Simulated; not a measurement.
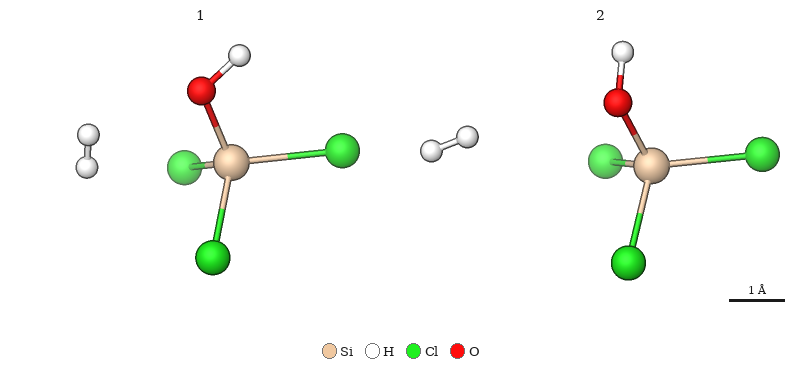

Two geometries of SiH$_{3}$OCl$_{3}$, drawn at one scale. One is the start of a relaxation, the other its converged end. Style: ball-and-stick. Shown at a tilt.

All numbers below come from RKS r2SCAN/6-31G* in the program. Settings: no spin polarisation; force threshold 0.03 eV/Å; at most 50 steps.

Which of the two is the end point?

Structure 2 is the relaxed one. The run was meant to prepare an end point of a later path (reaction) calculation, from a guessed geometry; whether the relaxed structure still is that end point isn't judged here. An H atom moves most after the best rigid fit: 1.10 Å. By element the largest moves are H 1.10 Å, Cl 0.40 Å, O 0.38 Å, Si 0.37 Å. Among the contacts that change: H–H 0.707 → 0.743 Å, O–Si 1.660 → 1.634 Å, Cl–Si 2.054 → 2.045 Å, Cl–Si 2.036 → 2.028 Å. Among the angles between lasting bonds that change: Cl–Si–O 111.2° → 106.1°, Si–O–H 113.5° → 117.6°, Cl–Si–O 107.8° → 111.4°. Among other motions, groups turn about O–Si by about 60°. The energy falls by 22.5 kJ/mol in 19 accepted moves (23 points after the start). Largest force component: 1.2 eV/Å at the start, 0.021 eV/Å at the end. The line search rejected the trial steps at points 10, 13, 16, 19 of the run, counted from 0. The forces were under the threshold at step 21 (counted from 0), but the run went on from there.

Limits of the set-up: the start holds two separate molecules, 2.2 Å apart at their closest, whose relative position is a soft coordinate and is computed without a dispersion correction.

The r2SCAN/6-31G* relaxation behind this (8 atoms in its input) needed 58 s of wall time on 4 threads of Arm Neoverse V1, with a peak memory of 0.18 GiB. The command was `dft run input.yaml --threads 4 --pin off --max-ram 5120MiB --backend cpu --events-out ev --progress --plain --runs-dir out`. The host was shared with other jobs. The program was a development build.
